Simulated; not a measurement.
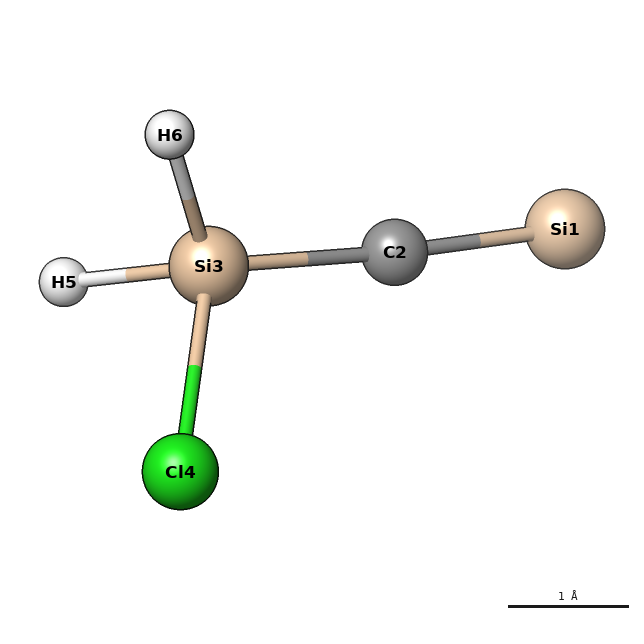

Numbered structure. Charge −1, singlet. The computed structure is the end point of a PBE0-D4/def2-TZVPD optimisation. No frequency run is at hand to confirm it as a minimum.

Give the bond lengths.

| bond | length (Å) |
| --- | --- |
| Si1–C2 | 1.647 |
| C2–Si3 | 1.758 |
| Si3–Cl4 | 2.140 |
| Si3–H5 | 1.498 |
| Si3–H6 | 1.498 |

Run time: a run of the PBE0-D4/def2-TZVPD calculation behind this (6 atoms in its input) took 50 s on 2 threads of Arm Neoverse V2. The host was shared, and the program was a development build.
